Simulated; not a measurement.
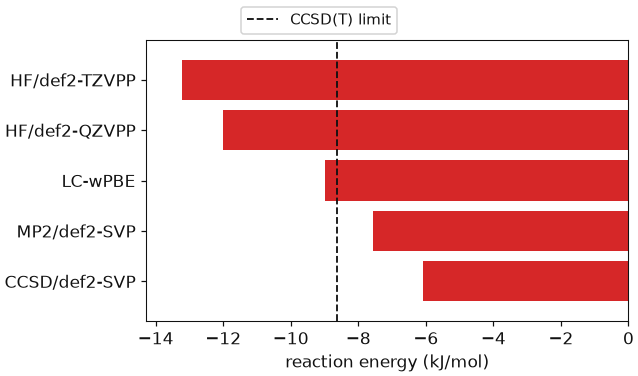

Electronic reaction energy of MgHCl ([MgH][Cl]) + HBr (Br) → MgHBr ([MgH][Br]) + HCl (Cl) (SMILES in brackets) at several levels (functionals in def2-TZVPP unless a basis is named), isolated molecules at PBE0-D4 triple-zeta geometries, minima by their frequencies, no zero-point or thermal terms. The line is frozen-core CCSD(T) at the basis limit (MP2 extrapolated from triple and quadruple zeta, plus CCSD(T) less MP2 in a smaller set). The distance of MP2/def2-SVP and CCSD/def2-SVP to the limit includes basis error.

> What do zero-point energy and temperature add?

Zero-point change 1.4 kJ/mol; at 298.15 K and 1 bar the CCSD(T) limit plus thermal terms gives an enthalpy of reaction of −7.0 and a free energy of −6.9 kJ/mol (harmonic PBE0-D4 modes, ideal gas).

> Give the values.

| level | kJ/mol | less CCSD(T) limit |
| --- | --- | --- |
| HF/def2-TZVPP | −13.2 | −4.6 |
| HF/def2-QZVPP | −12.0 | −3.4 |
| LC-wPBE | −9.0 | −0.3 |
| MP2/def2-SVP | −7.6 | 1.1 |
| CCSD/def2-SVP | −6.1 | 2.6 |
| CCSD(T) limit | −8.6 | 0.0 |

Caveats: no scalar relativity up to krypton; outer-core shells are correlated without core-valence functions, which makes the correlated values less sure.
